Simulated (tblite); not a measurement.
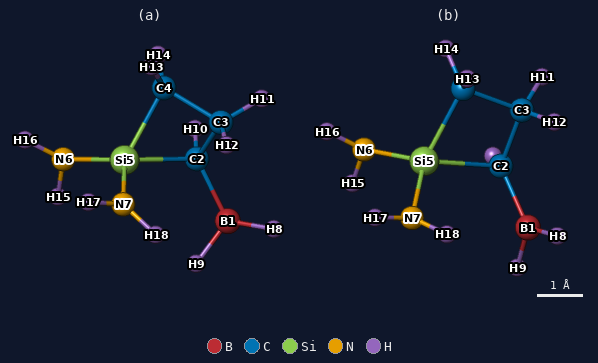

The structure of C$_{3}$H$_{11}$BN$_{2}$Si before (left) and after (right) a relaxation, at one scale.

A ball-and-stick model, seen at a tilt.

Level of theory: tblite, GFN2-xTB geometry optimisation, gas phase. 

**Describe what moved and what it gained.**

H12 moves most after the best rigid fit: 1.02 Å. Largest moves by element: H 1.02 Å, B 0.50 Å, C 0.50 Å, N 0.47 Å, Si 0.03 Å. Some distances before and after: C2–C4 2.088 → 2.389 Å, C2–Si5 1.851 → 1.938 Å, C4–Si5 1.853 → 1.909 Å, C3–C4 1.494 → 1.544 Å. Bond angles that change, for instance: C2–C3–C4 87.5° → 101.5°, C2–Si5–C4 68.6° → 76.8°, H17–N7–H18 118.8° → 110.6°. Among other motions, torsion angles change about C2–C3 by about 35°, C2–Si5 by about 30°, C3–C4 by about 25°. After 97 geometry steps the energy has fallen by 36.4 kcal/mol.

Timing: the GFN2-xTB geometry optimisation behind this (18 atoms in its input) needed 1.2 s of wall time on one thread of Arm Neoverse N1, with a peak memory of 0.18 GiB. The host was shared with other jobs.
